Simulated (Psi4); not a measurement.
Single-point calculation of GeH3Cl

The run: single-point calculation of GeH3Cl. Method and program: r2SCAN/cc-pVTZ, RKS (Psi4 1.11).

The geometry comes from this level: PBE0-D4/def2-TZVP.

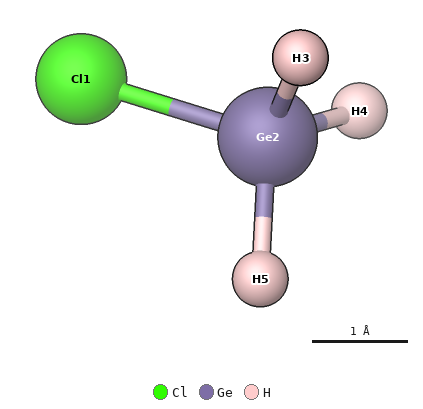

Figure 1. The structure (ball-and-stick view, seen at a tilt; atoms are numbered from 1 in the order of the input). Sticks mark near contacts. Bond lengths as drawn: Cl–Ge 2.16 Å and Ge–H 1.53 Å.

Results in brief:

```csv
quantity,value
outcome,converged
total energy,−2539.053772 hartree
basis functions,119
HOMO,−7.75 eV
LUMO,−0.89 eV
dipole moment,1.96 D
hardware,"1 thread of Intel Xeon (Granite Rapids), 176 GiB of memory available, shared host"
wall time,9.3 s
peak memory,1.1 GiB
```

Input (job.in):
```
memory 1600 MB

molecule m {
  0 1
  Cl    -1.875800    -0.025100     0.641300
  Ge     0.161800    -0.013900    -0.060600
  H      0.160400     0.656200    -1.438100
  H      0.619000    -1.473700    -0.140600
  H      0.984500     0.782900     0.956700
  units angstrom
  symmetry c1
}

set globals {
  basis cc-pVTZ
  scf_type df
  guess core
}

E = energy('r2scan')
```

Launched with:
```bash
psi4 -i job.in -o job.out -n 1
```

What the program printed:
```
Psi4 1.11 release

   => Loading Basis Set <=

    Name: CC-PVTZ
    Role: ORBITAL
    Keyword: BASIS

         ---------------------------------------------------------
                                   SCF
                              RKS Reference
                        1 Threads,   1525 MiB Core
         ---------------------------------------------------------

  ==> Geometry <==

    Molecular point group: c1
    Full point group: C1

    Geometry (in Angstrom), charge = 0, multiplicity = 1:

       Center              X                  Y                   Z               Mass
    ------------   -----------------  -----------------  -----------------  -----------------
         CL          -1.412438366614    -0.007764350384     0.486546249779    34.968852682000
         GE           0.625161633386     0.003435649616    -0.215353750221    73.921177761000
         H            0.623761633386     0.673535649616    -1.592853750221     1.007825032230
         H            1.082361633386    -1.456364350384    -0.295353750221     1.007825032230
         H            1.447861633386     0.800235649616     0.801946249779     1.007825032230

  Running in c1 symmetry.

  Rotational constants: A =      2.60130  B =      0.14366  C =      0.14366 [cm^-1]
  Rotational constants: A =  77984.95348  B =   4306.94868  C =   4306.93937 [MHz]
  Nuclear repulsion =  176.393821920947829

  Charge       = 0
  Multiplicity = 1
  Electrons    = 52
  Nalpha       = 26
  Nbeta        = 26

  ==> Algorithm <==

  SCF Algorithm Type is DF.
  DIIS enabled.
  MOM disabled.
  Fractional occupation disabled.
  Guess Type is CORE.
  Energy threshold   = 1.00e-06
  Density threshold  = 1.00e-06
  Integral threshold = 1.00e-12

  ==> Primary Basis <==

  Basis Set: CC-PVTZ
    Blend: CC-PVTZ
    Number of shells: 45
    Number of basis functions: 119
    Number of Cartesian functions: 133
    Spherical Harmonics?: true
    Max angular momentum: 3

  ==> DFT Potential <==

   => LibXC <=

    Version 7.1.2

   => Composite Functional: R2SCAN <=

    r2SCAN Meta-GGA XC Functional  (0.1021/acs.jpclett.0c02405)

    Deriv               =              1
    GGA                 =           TRUE
    Meta                =           TRUE

    Exchange Hybrid     =          FALSE
    MP2 Hybrid          =          FALSE

   => Exchange Functionals <=

    1.0000   XC_MGGA_X_R2SCAN

   => Correlation Functionals <=

    1.0000   XC_MGGA_C_R2SCAN

   => LibXC Density Thresholds  <==

    XC_MGGA_C_R2SCAN:  1.00E-15
    XC_MGGA_X_R2SCAN:  1.00E-11

   => Molecular Quadrature <=

    Radial Scheme          =       TREUTLER
    Pruning Scheme         =           NONE
    Nuclear Scheme         =       TREUTLER

    Blocking Scheme        =         OCTREE
    BS radius alpha        =              1
    Pruning alpha          =              1
    Radial Points          =             75
    Spherical Points       =            302
    Total Points           =         108367
    Total Blocks           =            860
    Max Points             =            256
    Max Functions          =            119
    Weights Tolerance      =       1.00E-15

   => Loading Basis Set <=

    Name: (CC-PVTZ AUX)
    Role: JKFIT
    Keyword: DF_BASIS_SCF

  ==> Integral Setup <==

  DFHelper Memory: AOs need 0.048 GiB; user supplied 0.298 GiB.
  SCF_SUBTYPE=INCORE selected. In-core MEM_DF algorithm will be used.
  Using in-core AOs.

  ==> MemDFJK: Density-Fitted J/K Matrices <==

    J tasked:                   Yes
    K tasked:                    No
    wK tasked:                   No
    Memory [MiB]:               305
    Algorithm:                 Core
    Schwarz Cutoff:           1E-12
    Mask sparsity (%):       0.0000
    Fitting Condition:        1E-10

   => Auxiliary Basis Set <=

  Basis Set: (CC-PVTZ AUX)
    Blend: CC-PVTZ-JKFIT
    Number of shells: 118
    Number of basis functions: 418
    Number of Cartesian functions: 519
    Spherical Harmonics?: true
    Max angular momentum: 4

  Cached 100.0% of DFT collocation blocks in 0.819 [GiB].

  Minimum eigenvalue in the overlap matrix is 2.2374856045E-03.
  Reciprocal condition number of the overlap matrix is 4.5219437149E-04.
    Using symmetric orthogonalization.

  ==> Pre-Iterations <==

  SCF Guess: Core (One-Electron) Hamiltonian.

   -------------------------------------------------------
    Irrep   Nso     Nmo     Nalpha   Nbeta   Ndocc  Nsocc
   -------------------------------------------------------
     A        119     119      26      26      26       0
   -------------------------------------------------------
    Total     119     119      26      26      26       0
   -------------------------------------------------------

  ==> Iterations <==

                           Total Energy        Delta E     RMS |[F,P]|

   @DF-RKS iter   1: -2498.78100333825387   -2.49878e+03   6.61554e-02 DIIS/ADIIS
   @DF-RKS iter   2: -2316.37131316737396    1.82410e+02   9.79195e-02 DIIS/ADIIS
   @DF-RKS iter   3: -2537.10266229533136   -2.20731e+02   2.13128e-02 DIIS/ADIIS
   @DF-RKS iter   4: -2538.49148249441396   -1.38882e+00   8.85369e-03 DIIS/ADIIS
   @DF-RKS iter   5: -2538.89630080620100   -4.04818e-01   4.20350e-03 DIIS/ADIIS
   @DF-RKS iter   6: -2539.03993570593366   -1.43635e-01   1.40112e-03 DIIS/ADIIS
   @DF-RKS iter   7: -2539.05289319193434   -1.29575e-02   3.39317e-04 DIIS/ADIIS
   @DF-RKS iter   8: -2539.05372166035295   -8.28468e-04   9.70361e-05 DIIS
   @DF-RKS iter   9: -2539.05377169158055   -5.00312e-05   9.74839e-06 DIIS
   @DF-RKS iter  10: -2539.05377219379579   -5.02215e-07   2.71005e-06 DIIS
   @DF-RKS iter  11: -2539.05377224585118   -5.20554e-08   2.00055e-07 DIIS
  Energy and wave function converged.

  ==> Post-Iterations <==

   Electrons on quadrature grid:
      Ntotal   =   51.9999997207 ; deviation = -2.793e-07

    Orbital Energies [Eh]
    ---------------------

    Doubly Occupied:

       1A   -398.188471     2A   -101.207208     3A    -49.630855
       4A    -44.121381     5A    -44.119943     6A    -44.119943
       7A     -9.360186     8A     -7.103365     9A     -7.096969
      10A     -7.096969    11A     -6.193815    12A     -4.347228
      13A     -4.342170    14A     -4.342170    15A     -1.160604
      16A     -1.157565    17A     -1.157564    18A     -1.154038
      19A     -1.154033    20A     -0.775061    21A     -0.536723
      22A     -0.356409    23A     -0.354187    24A     -0.354181
      25A     -0.284756    26A     -0.284754

    Virtual:

      27A     -0.032783    28A      0.012000    29A      0.035057
      30A      0.035075    31A      0.159043    32A      0.159049
      33A      0.162409    34A      0.180408    35A      0.199268
      36A      0.199274    37A      0.292346    38A      0.308769
      39A      0.308776    40A      0.379293    41A      0.398537
      42A      0.398547    43A      0.412487    44A      0.412503
      45A      0.517454    46A      0.523279    47A      0.523288
      48A      0.583483    49A      0.593970    50A      0.593983
      51A      0.596757    52A      0.774218    53A      0.774254
      54A      0.790781    55A      0.977864    56A      1.025778
      57A      1.025780    58A      1.086940    59A      1.087026
      60A      1.118847    61A      1.118862    62A      1.131151
      63A      1.190109    64A      1.279557    65A      1.279592
      66A      1.317718    67A      1.317755    68A      1.329344
      69A      1.358712    70A      1.415587    71A      1.477567
      72A      1.477573    73A      1.770330    74A      1.770372
      75A      1.785642    76A      1.958031    77A      1.958117
      78A      2.027502    79A      2.027507    80A      2.062383
      81A      2.107250    82A      2.110874    83A      2.162191
      84A      2.162222    85A      2.312767    86A      2.312773
      87A      2.329286    88A      2.377468    89A      2.447620
      90A      2.447628    91A      2.799013    92A      2.799077
      93A      2.916346    94A      3.201446    95A      3.264890
      96A      3.264892    97A      3.379307    98A      3.403290
      99A      3.403342   100A      3.512763   101A      3.544916
     102A      3.544957   103A      3.685975   104A      3.686041
     105A      3.688468   106A      3.731599   107A      3.905309
     108A      3.905356   109A      3.946171   110A      4.054536
     111A      4.127842   112A      4.127857   113A      4.143357
     114A      4.240876   115A      4.240896   116A      4.784665
     117A      4.784718   118A      4.892027   119A      4.993360

    Final Occupation by Irrep:
              A
    DOCC [    26 ]
    NA   [    26 ]
    NB   [    26 ]

  @DF-RKS Final Energy: -2539.05377224585118

   => Energetics <=

    Nuclear Repulsion Energy =            176.3938219209478291
    One-Electron Energy =               -3883.4686792481447810
    Two-Electron Energy =                1276.3976415073282169
    DFT Exchange-Correlation Energy =    -108.3765564259819030
    Empirical Dispersion Energy =           0.0000000000000000
    VV10 Nonlocal Energy =                  0.0000000000000000
    Total Energy =                      -2539.0537722458511780

Computation Completed

Properties will be evaluated at   0.000000,   0.000000,   0.000000 [a0]

Properties computed using the SCF density matrix

 Multipole Moments:

 ------------------------------------------------------------------------------------
     Multipole            Electronic (a.u.)      Nuclear  (a.u.)        Total (a.u.)
 ------------------------------------------------------------------------------------

 L = 1.  Multiply by 2.5417464519 to convert [e a0] to [Debye]
 Dipole X            :          2.3397533           -1.6106042            0.7291491
 Dipole Y            :          0.0127601           -0.0087801            0.0039800
 Dipole Z            :         -0.8062451            0.5550220           -0.2512231
 Magnitude           :                                                    0.7712245

 ------------------------------------------------------------------------------------

	total time  =          8 seconds =       0.13 minutes

    Psi4 run time: 0:00:08.23
```

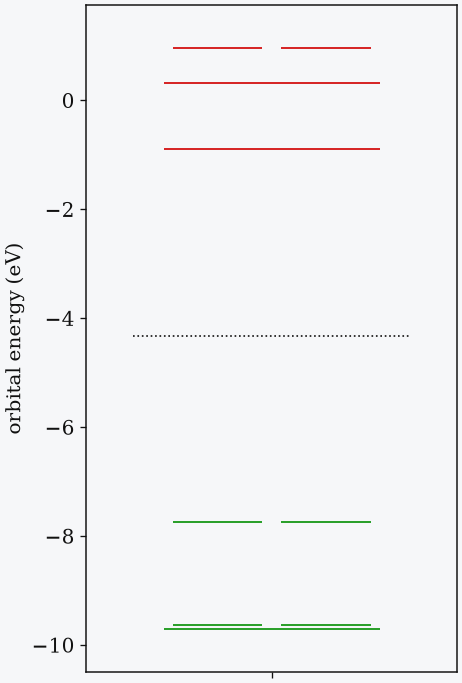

Figure 2. Orbital energies near the frontier; the dotted line parts filled from empty levels, and levels within 0.02 eV of each other stand side by side. Highest filled −7.75 eV, lowest empty −0.89 eV, 6.86 eV apart.
